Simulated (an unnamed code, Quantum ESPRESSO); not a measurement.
# Charging Cd(0001), 4 layers, part 2 of 5

Wanted: the capacitance of Cd(0001), 4 layers by the effective screening medium.

Quantum ESPRESSO 7.5; plane-wave DFT, PBE, GBRV ultrasoft pseudopotentials; geometry by the unnamed code with PAW datasets.

So far. Step 2 (Geometry from the unnamed code): The relaxation lowers the energy by 2 meV an atom. Held were the atoms numbered 1 and 2; the forces quoted are those on the free ones.

## (3) Self-consistent run: charge -0.0231 e

ESM with bc3 puts vacuum below and a metal electrode at the cell's upper end, z = c/2, which holds the counter charge and sets the zero of potential. tot_charge counts missing electrons, so a negative value adds electrons. The energies and forces that the log prints for charged cells are not used here.

Level of this step: plane-wave DFT, PBE, GBRV ultrasoft pseudopotentials (Quantum ESPRESSO 7.5).

The input, q0.in:

```
&control
  prefix = 'q0'
  outdir = './out'
  pseudo_dir = './pseudo'
  calculation = 'scf'
  tprnfor = .true.
/
&system
  ibrav = 0
  nat = 4
  ntyp = 1
  ecutwfc = 40
  ecutrho = 200
  occupations = 'smearing'
  smearing = 'mv'
  degauss = 0.02
  assume_isolated = 'esm'
  esm_bc = 'bc3'
  tot_charge = -0.0231
/
&electrons
  conv_thr = 1e-08
  mixing_beta = 0.4
  electron_maxstep = 120
  mixing_mode = 'local-TF'
/
ATOMIC_SPECIES
  Cd  112.4140  cd_pbe_v1.uspp.F.UPF
CELL_PARAMETERS angstrom
  2.98000000001292 0.00000000000000 0.00000000000000
  1.49000000000646 2.58075570328881 0.00000000000000
  0.00000000000000 0.00000000000000 23.43042000000000
ATOMIC_POSITIONS crystal
  Cd  0.666666666667 0.666666666667 -0.119897299412
  Cd  0.000000000000 0.000000000000 0.000038237388
  Cd  0.666666666667 0.666666666667 0.124319361940
  Cd  -0.000000000000 0.000000000000 0.247935977336
K_POINTS automatic
  12 12 1 0 0 0
```

Run with:

```bash
$ OMP_NUM_THREADS=1 mpirun -n 4 pw.x -nk 4 -in q0.in > q0.out
```

Log:

```text
Program PWSCF v.7.5 starts
[citation notice left out]

     Parallel version (MPI & OpenMP), running on       4 processor cores
     Number of MPI processes:                 4
     Threads/MPI process:                     1

     MPI processes distributed on     1 nodes
[...]
Current dimensions of program PWSCF are:
     Max number of different atomic species (ntypx) = 10
     Max number of k-points (npk) =  40000
     Max angular momentum in pseudopotentials (lmaxx) =  4
     Message from routine setup:
     using ibrav=0 with symmetry is DISCOURAGED, use correct ibrav instead

     K-points division:     npool     =       4
     Subspace diagonalization in iterative solution of the eigenvalue problem:
     a serial algorithm will be used

     G-vector sticks info
     --------------------
     sticks:   dense  smooth     PW     G-vecs:    dense   smooth      PW
     Sum         433     349    121                58075    41555    7589

     Using Slab Decomposition

     bravais-lattice index     =            0
     lattice parameter (alat)  =       5.6314  a.u.
     unit-cell volume          =    1216.0175 (a.u.)^3
     number of atoms/cell      =            4
     number of atomic types    =            1
     number of electrons       =        48.02
     number of Kohn-Sham states=           29
     kinetic-energy cutoff     =      40.0000  Ry
     charge density cutoff     =     200.0000  Ry
     scf convergence threshold =      1.0E-08
     mixing beta               =       0.4000
     number of iterations used =            8  local-TF  mixing
     Exchange-correlation= SLA  PW   PBE  PBE
                           (   1   4   3   4   0   0   0)

     Effective Screening Medium Method
     =================================
     Boundary Conditions: Vacuum-Slab-Metal
     total charge in unit cell        =  -0.0231
     grid points for fit at edges     =        4

     celldm(1)=   5.631384  celldm(2)=   0.000000  celldm(3)=   0.000000
     celldm(4)=   0.000000  celldm(5)=   0.000000  celldm(6)=   0.000000

     crystal axes: (cart. coord. in units of alat)
               a(1) = (   1.000000   0.000000   0.000000 )
               a(2) = (   0.500000   0.866025   0.000000 )
               a(3) = (   0.000000   0.000000   7.862557 )

     reciprocal axes: (cart. coord. in units 2 pi/alat)
               b(1) = (  1.000000 -0.577350  0.000000 )
               b(2) = (  0.000000  1.154701  0.000000 )
               b(3) = (  0.000000  0.000000  0.127185 )

     PseudoPot. # 1 for Cd read from file:
     ./pseudo/cd_pbe_v1.uspp.F.UPF
     Pseudo is Ultrasoft + core correction, Zval = 12.0
     Generated by new atomic code, or converted to UPF format
     Using radial grid of  889 points,  6 beta functions with:
                l(1) =   0
                l(2) =   0
                l(3) =   1
                l(4) =   1
                l(5) =   2
                l(6) =   2
     Q(r) pseudized with  6 coefficients,  rinner =    1.000   1.000   1.000
                                                       1.000   1.000

     atomic species   valence    mass     pseudopotential
     Cd               12.00   112.41400     Cd( 1.00)

      6 Sym. Ops. (no inversion) found

   Cartesian axes

     site n.     atom                  positions (alat units)
         1        Cd     tau(   1) = (   1.0000000   0.5773503  -0.9426994  )
         2        Cd     tau(   2) = (   0.0000000   0.0000000   0.0003006  )
         3        Cd     tau(   3) = (   1.0000000   0.5773503   0.9774681  )
         4        Cd     tau(   4) = (   0.0000000   0.0000000   1.9494108  )

     number of k points=    19  Marzari-Vanderbilt smearing, width (Ry)=  0.0200
                       cart. coord. in units 2pi/alat
        k(    1) = (   0.0000000   0.0000000   0.0000000), wk =   0.0138889
        k(    2) = (   0.0000000   0.0962250   0.0000000), wk =   0.0833333
        k(    3) = (   0.0000000   0.1924501   0.0000000), wk =   0.0833333
        k(    4) = (   0.0000000   0.2886751   0.0000000), wk =   0.0833333
        k(    5) = (   0.0000000   0.3849002   0.0000000), wk =   0.0833333
        k(    6) = (   0.0000000   0.4811252   0.0000000), wk =   0.0833333
        k(    7) = (   0.0000000  -0.5773503   0.0000000), wk =   0.0416667
        k(    8) = (   0.0833333   0.1443376   0.0000000), wk =   0.0833333
        k(    9) = (   0.0833333   0.2405626   0.0000000), wk =   0.1666667
        k(   10) = (   0.0833333   0.3367877   0.0000000), wk =   0.1666667
[...]
k(   19) = (   0.3333333  -0.5773503   0.0000000), wk =   0.0277778

     Dense  grid:    58075 G-vectors     FFT dimensions: (  25,  25, 200)

     Smooth grid:    41555 G-vectors     FFT dimensions: (  24,  24, 180)

     Check: negative core charge=   -0.000001

     Initial potential from superposition of free atoms

     starting charge      45.9998, renormalised to      48.0231

     negative rho (up, down):  9.082E-02 0.000E+00
     Starting wfcs are   36 randomized atomic wfcs

     Self-consistent Calculation

     iteration #  1     ecut=    40.00 Ry     beta= 0.40
     Davidson diagonalization with overlap
     c_bands:  1 eigenvalues not converged
     c_bands:  1 eigenvalues not converged
     ethr =  1.00E-02,  avg # of iterations =  6.5

     negative rho (up, down):  9.646E-02 0.000E+00

     total energy              =    -458.79526764 Ry
     estimated scf accuracy    <       1.67547231 Ry

     iteration #  2     ecut=    40.00 Ry     beta= 0.40
[...]
negative rho (up, down):  9.959E-02 0.000E+00

[...]
total energy              =    -458.87082421 Ry
     estimated scf accuracy    <       0.23119200 Ry

     iteration #  3     ecut=    40.00 Ry     beta= 0.40
[...]
c_bands:  1 eigenvalues not converged
     c_bands:  2 eigenvalues not converged
     c_bands:  2 eigenvalues not converged
[...]
negative rho (up, down):  1.165E-01 0.000E+00

[...]
total energy              =    -458.83651755 Ry
     estimated scf accuracy    <       0.15861586 Ry

     iteration #  4     ecut=    40.00 Ry     beta= 0.40
[...]
c_bands:  1 eigenvalues not converged
[...]
negative rho (up, down):  1.096E-01 0.000E+00

[...]
total energy              =    -458.89097557 Ry
     estimated scf accuracy    <       0.00459945 Ry

     iteration #  8     ecut=    40.00 Ry     beta= 0.40
[...]
c_bands:  1 eigenvalues not converged
[...]
negative rho (up, down):  1.098E-01 0.000E+00

[...]
total energy              =    -458.89515842 Ry
     estimated scf accuracy    <       0.00196571 Ry

     iteration #  9     ecut=    40.00 Ry     beta= 0.40
[...]
c_bands:  1 eigenvalues not converged
[...]
negative rho (up, down):  1.099E-01 0.000E+00

[...]
total energy              =    -458.89618906 Ry
     estimated scf accuracy    <       0.00208450 Ry

     iteration # 10     ecut=    40.00 Ry     beta= 0.40
[...]
negative rho (up, down):  1.098E-01 0.000E+00

[...]
total energy              =    -458.89663470 Ry
     estimated scf accuracy    <       0.00204835 Ry

     iteration # 11     ecut=    40.00 Ry     beta= 0.40
[...]
negative rho (up, down):  1.056E-01 0.000E+00

[...]
total energy              =    -458.89451647 Ry
     estimated scf accuracy    <       0.00288311 Ry

     iteration # 12     ecut=    40.00 Ry     beta= 0.40
[...]
negative rho (up, down):  1.015E-01 0.000E+00

[...]
total energy              =    -458.89279112 Ry
     estimated scf accuracy    <       0.00291631 Ry

     iteration # 13     ecut=    40.00 Ry     beta= 0.40
[...]
c_bands:  1 eigenvalues not converged
[...]
negative rho (up, down):  9.622E-02 0.000E+00

[...]
total energy              =    -458.89336304 Ry
     estimated scf accuracy    <       0.00159904 Ry

     iteration # 14     ecut=    40.00 Ry     beta= 0.40
[...]
c_bands:  1 eigenvalues not converged
[...]
negative rho (up, down):  8.909E-02 0.000E+00

[...]
total energy              =    -458.89334348 Ry
     estimated scf accuracy    <       0.00148058 Ry

[...]
iteration # 23     ecut=    40.00 Ry     beta= 0.40
[...]
negative rho (up, down):  8.879E-02 0.000E+00

[...]
total energy              =    -458.88872718 Ry
     estimated scf accuracy    <       0.00000197 Ry

     iteration # 24     ecut=    40.00 Ry     beta= 0.40
[...]
negative rho (up, down):  8.883E-02 0.000E+00

[...]
total energy              =    -458.88888916 Ry
     estimated scf accuracy    <       0.00000100 Ry

     iteration # 25     ecut=    40.00 Ry     beta= 0.40
[...]
negative rho (up, down):  8.881E-02 0.000E+00

[...]
total energy              =    -458.88885752 Ry
     estimated scf accuracy    <       0.00000040 Ry

     iteration # 26     ecut=    40.00 Ry     beta= 0.40
[...]
negative rho (up, down):  8.881E-02 0.000E+00

[...]
total energy              =    -458.88886981 Ry
     estimated scf accuracy    <       0.00000010 Ry

     iteration # 27     ecut=    40.00 Ry     beta= 0.40
[...]
negative rho (up, down):  8.883E-02 0.000E+00

[...]
total energy              =    -458.88886766 Ry
     estimated scf accuracy    <       0.00000014 Ry

     iteration # 28     ecut=    40.00 Ry     beta= 0.40
[...]
negative rho (up, down):  8.883E-02 0.000E+00

[...]
total energy              =    -458.88887131 Ry
     estimated scf accuracy    <       0.00000003 Ry

     iteration # 29     ecut=    40.00 Ry     beta= 0.40
[...]
negative rho (up, down):  8.883E-02 0.000E+00

[...]
total energy              =    -458.88886763 Ry
     estimated scf accuracy    <       0.00000001 Ry

     iteration # 30     ecut=    40.00 Ry     beta= 0.40
[...]
negative rho (up, down):  8.884E-02 0.000E+00

[...]
End of self-consistent calculation

          k = 0.0000 0.0000 0.0000 (  5201 PWs)   bands (ev):

   -11.2651 -11.1827 -11.0922 -11.0654 -10.6821 -10.6821 -10.6458 -10.6458
   -10.5832 -10.5832 -10.5780 -10.5780 -10.1065 -10.1065 -10.0233 -10.0233
    -9.9390  -9.9390  -9.9179  -9.9179  -9.9090  -9.1050  -7.7057  -5.9565
    -3.6282  -1.3166   0.4964   1.4433   1.9416

          k = 0.0000 0.0962 0.0000 (  5205 PWs)   bands (ev):

   -11.1944 -11.1119 -11.0220 -10.9978 -10.7079 -10.6720 -10.6199 -10.6091
   -10.6033 -10.5841 -10.5218 -10.5163 -10.1722 -10.1244 -10.1155 -10.0360
   -10.0336 -10.0109  -9.9461  -9.9209  -9.7194  -8.9206  -7.5354  -5.8199
    -3.3920  -1.1359   0.6536   1.6031   2.1005

          k = 0.0000 0.1925 0.0000 (  5212 PWs)   bands (ev):

   -11.0767 -10.9972 -10.9096 -10.8901 -10.7521 -10.6988 -10.6273 -10.6055
   -10.4468 -10.4126 -10.3524 -10.3447 -10.3386 -10.2792 -10.2039 -10.1734
   -10.1671 -10.0684  -9.9659  -9.9309  -9.2183  -8.4052  -7.0404  -5.4021
    -2.7206  -0.6036   1.1241   2.0775   2.5787

          k = 0.0000 0.2887 0.0000 (  5218 PWs)   bands (ev):

   -11.1328 -11.0547 -10.9683 -10.9517 -10.7156 -10.7063 -10.5595 -10.5524
   -10.4008 -10.3388 -10.2939 -10.2616 -10.2524 -10.2150 -10.1707 -10.1233
   -10.0861 -10.0708  -9.9893  -9.9461  -8.3093  -7.5315  -6.2116  -4.6687
    -1.6943   0.2511   1.9013   2.8482   3.3611

          k = 0.0000 0.3849 0.0000 (  5172 PWs)   bands (ev):

   -11.2628 -11.1854 -11.1024 -11.0893 -10.8761 -10.8194 -10.6738 -10.5559
   -10.3420 -10.3001 -10.1942 -10.1832 -10.1363 -10.1031 -10.0464  -9.9741
    -9.9158  -9.8866  -9.8302  -9.8273  -6.9847  -6.2586  -5.0108  -3.5706
    -0.3995   1.3529   1.9674   2.6632   2.9539

          k = 0.0000 0.4811 0.0000 (  5192 PWs)   bands (ev):

   -11.3662 -11.2891 -11.2083 -11.1947 -11.0086 -10.9302 -10.7700 -10.6443
   -10.3394 -10.2463 -10.2117 -10.0646 -10.0607  -9.9875  -9.9782  -9.9555
    -9.7217  -9.6915  -9.6315  -9.6296  -5.2860  -4.6111  -3.4623  -2.1954
    -0.5352   0.0533   0.8360   1.3945   2.2117

[...]
the Fermi energy is    -1.4099 ev

!    total energy              =    -458.88885554 Ry
     estimated scf accuracy    <          4.6E-09 Ry
     smearing contrib. (-TS)   =      -0.00017049 Ry
     internal energy E=F+TS    =    -458.88868504 Ry

     The total energy is F=E-TS. E is the sum of the following terms:
     one-electron contribution =  -33415.38937966 Ry
     hartree contribution      =   16733.63184868 Ry
     xc contribution           =    -157.43674458 Ry
     ewald contribution        =   16380.30559051 Ry

     convergence has been achieved in  30 iterations

     negative rho (up, down):  8.884E-02 0.000E+00

     Forces acting on atoms (cartesian axes, Ry/au):

     atom    1 type  1   force =     0.00000000    0.00000000   -0.00421023
     atom    2 type  1   force =     0.00000000    0.00000000    0.00376992
     atom    3 type  1   force =     0.00000000    0.00000000    0.00043308
     atom    4 type  1   force =    -0.00000000   -0.00000000    0.00017201

     Total force =     0.005671     Total SCF correction =     0.000298

[...]
=------------------------------------------------------------------------------=
   JOB DONE.
=------------------------------------------------------------------------------=
[...]
```

Numbers from this step:

* Fermi energy: -1.410 eV
* vacuum line at the lower end of the cell, over the Fermi level: 3.707 eV
* slope of the potential above: -0.5418 eV/Å
* vacuum line at the upper end of the cell, over the Fermi level: 1.411 eV

The potential energy, planar mean oscillates, so the rows of the table below give means over windows of 2.92 Å about each position, cut where the curve ends. Its maxima inside the range that stand out by 2 % of the span (Å: eV): -1.4: 1.10, 1.4: 1.42, 4.3: 1.42, 8.1: 3.15. Its minima: -2.8: -14.1, 0.0: -14.2, 2.9: -14.1, 5.9: -14.0.

Electrostatic potential energy of an electron; zero at the Fermi level. Table of potential energy, planar mean by z; means over each step:

| z (Å) | potential energy, planar mean (eV) |
| --- | --- |
| -10.26 | 3.71 |
| -7.34 | 3.70 |
| -4.42 | -0.0743 |
| -1.50 | -6.24 |
| 1.42 | -5.68 |
| 4.34 | -5.72 |
| 7.26 | -1.23 |
| 10.18 | 2.25 |

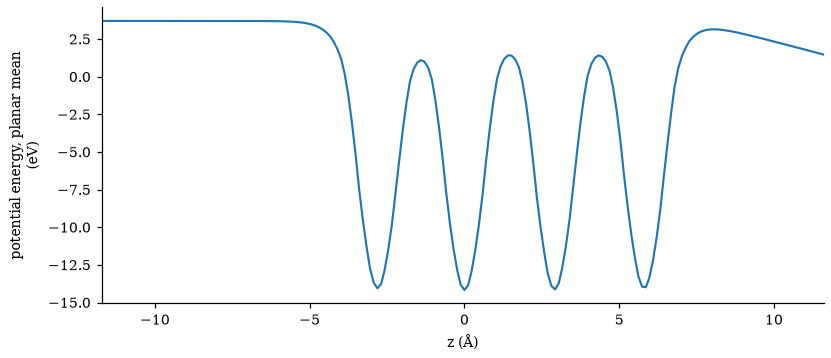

Potential energy, planar mean against z.

The run needed 30 iterations to bring the estimated error under 1e-08 Ry.

Inside the slab this potential holds the local part of the pseudopotentials, which can be repulsive at the nuclei; only its value in the vacuum has a meaning of its own.

Gauss's law asks for a slope of 180.95 q/A = -0.544 eV/Å in the gap; the run gives -0.542.

## (4) Ground state: charge -0.0115 e

The charge is stepped; where the run before has converged, its density is the start.

q1.in, as its differences from the input of step 3:

```diff
@@ -1,3 +1,3 @@
 &control
-  prefix = 'q0'
+  prefix = 'q1'
   outdir = './out'
@@ -18,3 +18,3 @@
   esm_bc = 'bc3'
-  tot_charge = -0.0231
+  tot_charge = -0.0115
 /
@@ -25,2 +25,3 @@
   mixing_mode = 'local-TF'
+  startingpot = 'file'
 /
```

Run with:

```bash
$ cp -r out/q0.save out/q1.save
$ OMP_NUM_THREADS=1 mpirun -n 4 pw.x -nk 4 -in q1.in > q1.out
```

Log:

```text
[banner, memory and clock lines left out]
Program PWSCF v.7.5 starts
[...]
Message from routine setup:
[...]
number of electrons       =        48.01
     number of Kohn-Sham states=           29
     kinetic-energy cutoff     =      40.0000  Ry
     charge density cutoff     =     200.0000  Ry
[...]
number of k points=    19  Marzari-Vanderbilt smearing, width (Ry)=  0.0200
[...]
Dense  grid:    58075 G-vectors     FFT dimensions: (  25,  25, 200)
[...]
The initial density is read from file :
[...]
negative rho (up, down):  8.882E-02 0.000E+00
     Starting wfcs are   36 randomized atomic wfcs
[...]
negative rho (up, down):  8.896E-02 0.000E+00
[...]
estimated scf accuracy    <       0.17470315 Ry
[...]
negative rho (up, down):  8.932E-02 0.000E+00
[...]
estimated scf accuracy    <       0.08978604 Ry
[...]
negative rho (up, down):  8.867E-02 0.000E+00
[...]
estimated scf accuracy    <       0.00171511 Ry
[...]
negative rho (up, down):  8.839E-02 0.000E+00
[...]
estimated scf accuracy    <       0.00277664 Ry
[...]
negative rho (up, down):  8.842E-02 0.000E+00
[...]
estimated scf accuracy    <       0.00103434 Ry
[...]
negative rho (up, down):  8.853E-02 0.000E+00
[...]
estimated scf accuracy    <       0.00076488 Ry
[...]
negative rho (up, down):  8.863E-02 0.000E+00
[...]
estimated scf accuracy    <       0.00077504 Ry
[...]
negative rho (up, down):  8.851E-02 0.000E+00
[...]
estimated scf accuracy    <       0.00010355 Ry
[...]
negative rho (up, down):  8.848E-02 0.000E+00
[...]
estimated scf accuracy    <       0.00005723 Ry
[...]
negative rho (up, down):  8.854E-02 0.000E+00
[...]
estimated scf accuracy    <       0.00005296 Ry
[...]
negative rho (up, down):  8.879E-02 0.000E+00
[...]
estimated scf accuracy    <       0.00001607 Ry
[...]
negative rho (up, down):  8.871E-02 0.000E+00
[...]
estimated scf accuracy    <       0.00001712 Ry
[...]
negative rho (up, down):  8.866E-02 0.000E+00
[...]
estimated scf accuracy    <       0.00000945 Ry
[...]
negative rho (up, down):  8.886E-02 0.000E+00
[...]
estimated scf accuracy    <       0.00000429 Ry
[...]
negative rho (up, down):  8.881E-02 0.000E+00
[...]
estimated scf accuracy    <       0.00000118 Ry
[...]
negative rho (up, down):  8.881E-02 0.000E+00
[...]
estimated scf accuracy    <       0.00000025 Ry
[...]
negative rho (up, down):  8.883E-02 0.000E+00
[...]
estimated scf accuracy    <       0.00000030 Ry
[...]
negative rho (up, down):  8.884E-02 0.000E+00
[...]
estimated scf accuracy    <       0.00000004 Ry
[...]
negative rho (up, down):  8.884E-02 0.000E+00
[...]
the Fermi energy is    -2.5333 ev
!    total energy              =    -458.88684532 Ry
     estimated scf accuracy    <          6.1E-09 Ry
     smearing contrib. (-TS)   =      -0.00014729 Ry
     internal energy E=F+TS    =    -458.88669803 Ry
[...]
one-electron contribution =  -33411.44683250 Ry
     hartree contribution      =   16729.68722026 Ry
     xc contribution           =    -157.43267630 Ry
     ewald contribution        =   16380.30559051 Ry
     convergence has been achieved in  19 iterations
     negative rho (up, down):  8.884E-02 0.000E+00
[...]
Total force =     0.005472     Total SCF correction =     0.000567
[...]
```

This step gave:

| Quantity | Value |
| --- | --- |
| Fermi energy | -2.533 eV |
| vacuum line at the lower end of the cell, over the Fermi level | 3.712 eV |
| slope of the potential above | -0.2698 eV/Å |
| vacuum line at the upper end of the cell, over the Fermi level | 2.534 eV |

The electrode's potential over the Fermi level goes from 1.411 to 2.534 eV, the far face's from 3.707 to 3.712 eV.

(Continued in part 3 of 5.)

[Logs are printed without paths, hosts, clocks, repeated set-up lines and the standing remarks that a program may print on its own settings, such as how far it seeks lower states.]

[Hosts, paths, dates, database ids (printed as entryN), source tags and the programs' standing remarks are cut or masked in the printed files.]

[Maps of the electrostatic potential energy from the unnamed code leave out the sawtooth potential of an applied field or a dipole correction, so their vacuum need not be flat; planar profiles and work functions include it.]
